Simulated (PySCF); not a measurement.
## Run report: C4H7Al, excited-state calculation

System: C4H7Al, SMILES CCC#[C][AlH2].
Method: TDA (PBE)/cc-pVDZ, RKS (PySCF 2.14.0).

The geometry comes from this level: GFN2-xTB.

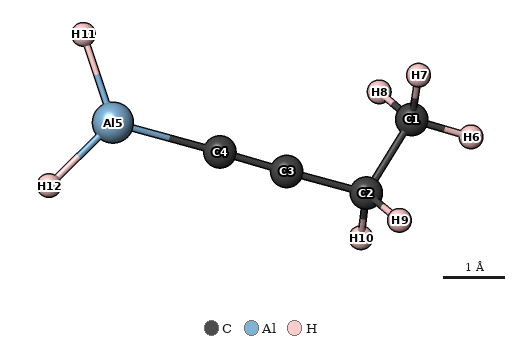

Fig. 1: The structure as given in the input (ball-and-stick view, seen at a tilt; atoms are numbered from 1 in the order of the input). Sticks mark near contacts.

### The input (input.py)
```python
from pyscf import gto, dft, tdscf

mol = gto.M(
    atom='''
C     -1.047967     2.062296     3.288520
C      1.396904     1.188581     2.014561
C      0.870049    -0.229073    -0.269891
C      0.380100    -1.407185    -2.185638
Al    -0.350450    -3.231942    -5.267139
H     -0.617033     3.142860     4.983057
H     -2.201096     0.443708     3.813637
H     -2.138471     3.246342     2.009969
H      2.479812    -0.003477     3.312747
H      2.561845     2.827767     1.528486
H     -3.072071    -3.954498    -6.087091
H      1.738378    -4.085380    -7.141199
''',
    max_memory=1860,
    spin=0,
    basis='cc-pvdz',
    unit='bohr',
    verbose=3,
)

mf = dft.RKS(mol)
mf.xc = 'pbe'
mf.conv_tol = 1e-10
mf.grids.level = 7
mf.kernel()
if not mf.converged:
    mf = mf.newton().run(mf.mo_coeff, mf.mo_occ)

e_tot = mf.e_tot
print('E(%s) = %.9f' % ('PBE', e_tot))

td = tdscf.TDA(mf)
td.nstates = 3
td.kernel()
td.analyze()
roots = td.e * 27.211386
osc = td.oscillator_strength()
print('state   eV      nm      f')
for i, (w, f) in enumerate(zip(roots, osc), 1):
    print('%3d %9.4f %8.1f %9.5f' % (i, w, 1239.842 / w, f))
```

Run on 1 thread of Arm Neoverse V1, 24 GiB of memory available, shared host.

Command:
```bash
OMP_NUM_THREADS=1 python input.py
```

### The program's output
```
converged SCF energy = -398.63829073973
E(PBE) = -398.638290740
Excitation energies (eV)
[3.89092009 4.6653873  4.92831117]

** Singlet excitation energies and oscillator strengths **
state   eV      nm      f
  1    3.8909    318.7   0.00008
  2    4.6654    265.8   0.12028
  3    4.9283    251.6   0.00001
```

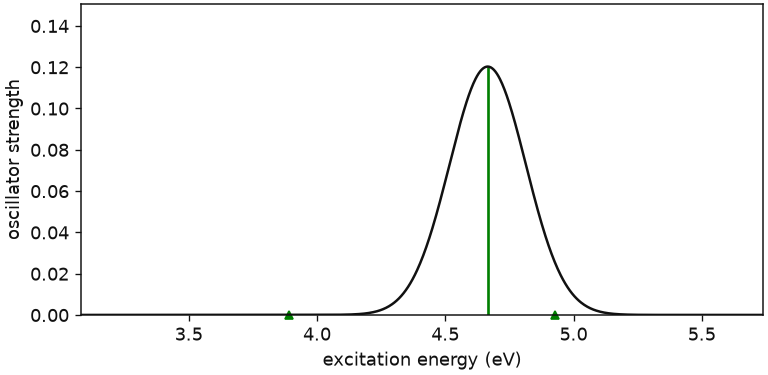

Fig. 2: Computed excitations as sticks (degenerate states added up, dark ones marked on the axis), with a Gaussian envelope of 0.35 eV full width at half maximum, scaled to the tallest. Of the 3 states the lowest lies at 3.89 eV (f = 0.000); the strongest line is at 4.67 eV, or 266 nm (f = 0.120).

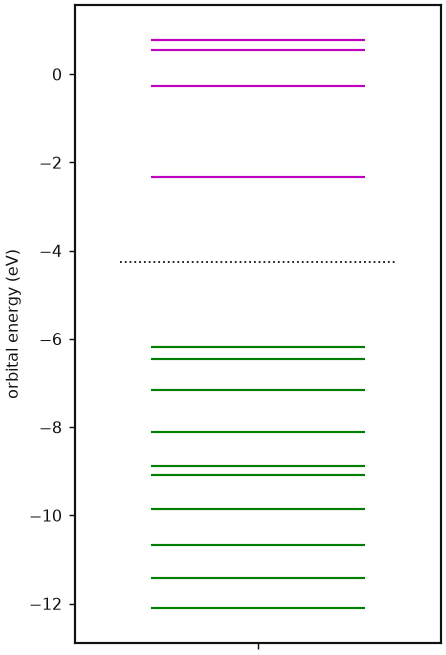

Fig. 3: Orbital energies near the frontier; the dotted line parts filled from empty levels, and levels within 0.02 eV of each other stand side by side. Highest filled −6.18 eV, lowest empty −2.33 eV, 3.85 eV apart.

### Results in brief

| quantity | value |
| --- | --- |
| outcome | converged |
| total energy | −398.638291 hartree |
| basis functions | 109 |
| HOMO | −6.18 eV |
| LUMO | −2.33 eV |
| dipole moment | 2.01 D |
| lowest excitation | 3.89 eV |
| wall time | 7.8 min |
| peak memory | 1.4 GiB |
